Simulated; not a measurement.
**C$_{2}$H$_{5}$AlO (SMILES [CH3][Al]1[CH2][O]1): density, localisation and related maps**

Input file:

```
crystal:
  periodic: [false, false, false]
  atoms:
    - {symbol: C, position_ang: [-0.670851, 1.320193, -1.081511]}
    - {symbol: Al, position_ang: [0.051345, -0.076663, 0.044160]}
    - {symbol: C, position_ang: [0.678725, -1.280205, 1.349332]}
    - {symbol: O, position_ang: [0.789341, -1.609532, -0.097895]}
    - {symbol: H, position_ang: [0.039713, 1.575000, -1.872095]}
    - {symbol: H, position_ang: [-0.900203, 2.225968, -0.517471]}
    - {symbol: H, position_ang: [-1.591178, 0.976783, -1.562074]}
    - {symbol: H, position_ang: [0.038540, -1.980490, 1.887682]}
    - {symbol: H, position_ang: [1.653168, -1.197355, 1.832773]}
basis:
  gaussian: {orbitals: def2-TZVPP}
hamiltonian: {xc: pbe0, dispersion: d4}
output: {orbitals: {seedname: orbitals}}
```

Launched as:

```sh
dft run in.yaml --threads 2 --pin off --events-out ev --progress --plain --max-ram 4352MiB
```

Geometry: PBE0-D4/def2-TZVP.

Computed with RKS PBE0-D4/def2-TZVPP.

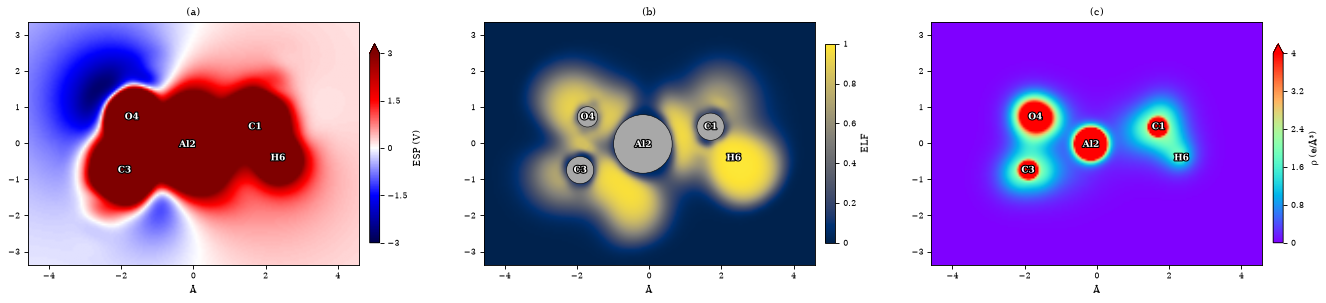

Figure 1. (a) molecular electrostatic potential; (b) electron localisation function; (c) total electron density on the plane of atoms Al2, C3 and O4. Grey discs cover the atomic cores in the ELF map.

**What does the map show?**

Atoms in the plane: C, Al, O and H. C–O (1.49 Å): ρ at the midpoint is about 1.7 e/Å³; the ELF peaks at about 0.85 between the atoms (a polar covalent bond). Al–O (1.71 Å): ρ at the midpoint is about 0.92 e/Å³; the ELF peaks at about 0.85 in the valence shell of O, 0.6 Å from its nucleus, and is about 0.45 at the midpoint. C–Al (1.88 Å): the density is about 0.68 e/Å³ at the midpoint; the ELF peaks at about 0.80 in the valence shell of C, 0.7 Å from its nucleus, and is about 0.50 at the midpoint. C–H (1.09 Å): ρ is about 1.9 e/Å³ halfway; the ELF climbs to about 1 towards the hydrogen, as it does in any bond to H: a covalent bond by its length. C–Al (1.93 Å): ρ is about 0.73 e/Å³ halfway; the ELF peaks at about 0.95 between the atoms, as expected for a shared but strongly polarised pair. The ELF also peaks beside O4, away from the bonds: lone-pair regions. In this plane, outside the dense part of the molecule, the potential is most negative (−2.7 V) near O4.

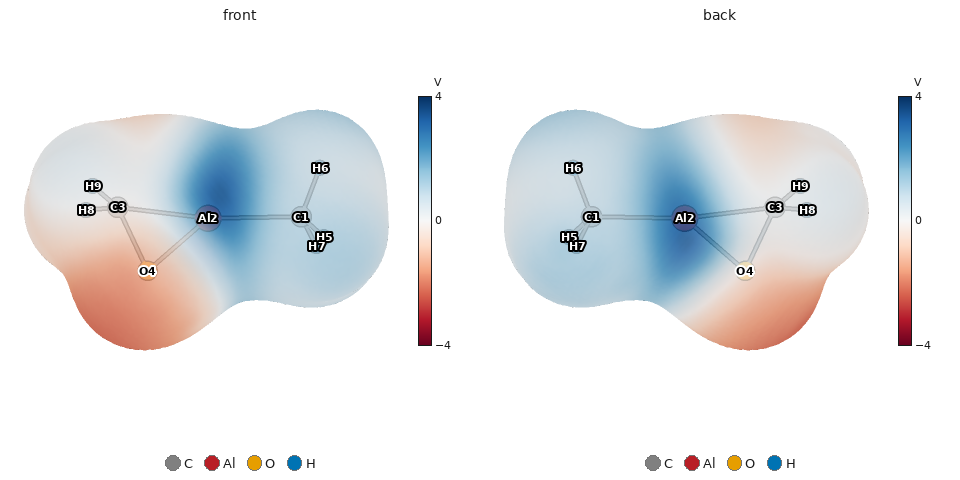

Figure 2. The molecular electrostatic potential painted on the density surface at 0.002 e/bohr³, seen from the front and from behind; the colour scale runs from red (negative) to blue (positive).

**Describe the electrostatic potential map.**

The most negative region (about −2.2 V) lies over O4, the most positive (about +3.3 V) over Al2. O4 is a likely acceptor of a hydrogen bond.

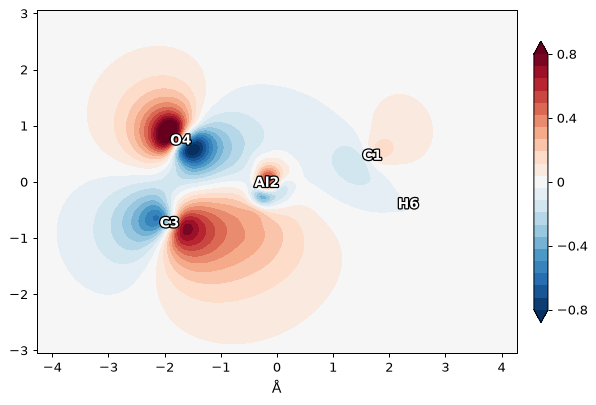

Figure 3. The HOMO on the plane of atoms Al2, C3 and O4 (values in Å⁻³ᐟ²; the overall sign is arbitrary).

**Describe this orbital and give its energy.**

By Hirshfeld shares it lies mainly on C3 (about 35 %), O4 (about 30 %) and Al2 (about 25 %). Its energy is −6.21 eV.

A run of the PBE0-D4/def2-TZVPP single point behind this (9 atoms in its input) needed 2.3 s (wall time) on 2 threads of Arm Neoverse V2. The host was shared with other jobs. The program was a development build.
